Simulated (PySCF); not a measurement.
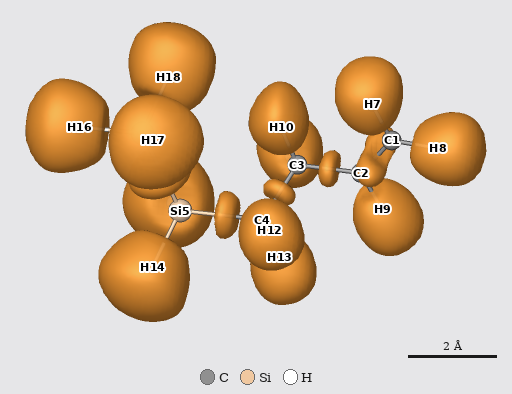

*C4H12Si2 (SMILES C=CCC[SiH2][SiH3]). Isosurface of the ELF at 0.85 (orange), seen at a tilt. Only the valence region is drawn (cores and ρ < 0.01 e/Å³ removed).*

Geometry: GFN2-xTB.

All numbers below come from wB97X-D/def2-SVPD, SCF density, gas phase (PySCF 2.14.0).

```yaml
atoms:
  - { symbol: C, position_ang: [2.8214, 1.3676, -0.1996] }
  - { symbol: C, position_ang: [2.3223, 0.1521, -0.0785] }
  - { symbol: C, position_ang: [0.9124, -0.2232, -0.4051] }
  - { symbol: C, position_ang: [0.1854, -0.7708, 0.8253] }
  - { symbol: Si, position_ang: [-1.6265, -1.2381, 0.4539] }
  - { symbol: Si, position_ang: [-2.8112, 0.6018, -0.2893] }
  - { symbol: H, position_ang: [2.2291, 2.1868, -0.5745] }
  - { symbol: H, position_ang: [3.8411, 1.5972, 0.0596] }
  - { symbol: H, position_ang: [2.9379, -0.6540, 0.3019] }
  - { symbol: H, position_ang: [0.3814, 0.6498, -0.7923] }
  - { symbol: H, position_ang: [0.9171, -0.9911, -1.1851] }
  - { symbol: H, position_ang: [0.2217, -0.0202, 1.6182] }
  - { symbol: H, position_ang: [0.7304, -1.6393, 1.2001] }
  - { symbol: H, position_ang: [-2.1762, -1.8244, 1.6862] }
  - { symbol: H, position_ang: [-1.5922, -2.3373, -0.5250] }
  - { symbol: H, position_ang: [-4.2252, 0.2947, -0.5171] }
  - { symbol: H, position_ang: [-2.7755, 1.7171, 0.6629] }
  - { symbol: H, position_ang: [-2.3020, 1.1377, -1.5569] }
```

Question: Where are the electrons localised?

Answer: At this value the surface marks out three regions between bonded C–C atoms (shared pairs), one region between bonded C–Si atoms (shared pairs), one region between bonded Si–Si atoms (shared pairs) and twelve regions around hydrogen nuclei.

Values along some short contacts:
C–C (1.32 Å): the ELF peaks at about 0.95 between the atoms: a multiple bond. C–Si (1.91 Å): the ELF peaks at about 0.95 between the atoms, as expected for a covalent bond.

Timing: the TDDFT wB97X-D/def2-SVPD run behind this (18 atoms in its input) took 97 s on one thread of Arm Neoverse N1, with a peak memory of 1 GiB. The host was shared, so the time is rough.
